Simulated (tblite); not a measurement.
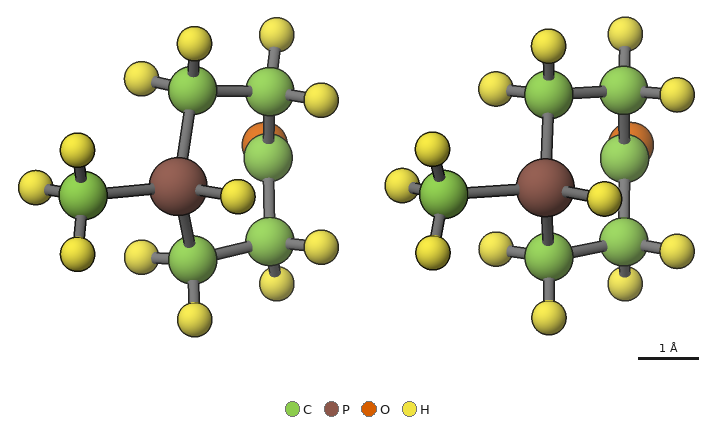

Two geometries of C6H12OP (charge +1), drawn at one scale. One is the start of a relaxation, the other its converged end. The picture is a ball-and-stick view, seen from a free direction.

All numbers below come from GFN2-xTB geometry optimisation, gas phase in tblite 0.8.0. 

**Which one is relaxed?**

The left one is the relaxed one. After 50 geometry steps the energy has fallen by 0.312 eV. The largest moves after the best rigid fit, 0.26 Å, are those of H atoms. By element the largest moves are H 0.26 Å, P 0.23 Å, O 0.15 Å, C 0.11 Å. Near-neighbour distances that change, for instance: C–O 1.229 → 1.194 Å, H–P 1.404 → 1.381 Å, C–C 1.508 → 1.525 Å, C–H 1.081 → 1.093 Å. Among the angles between lasting bonds that change: C–P–C 103.5° → 113.0°, C–P–C 104.1° → 113.0°, C–P–H 115.9° → 107.6°.

The GFN2-xTB geometry optimisation behind this (20 atoms in its input) took 0.58 s of wall time on one thread of Arm Neoverse N1, with a peak memory of 0.18 GiB. The host was shared, so the time is rough.
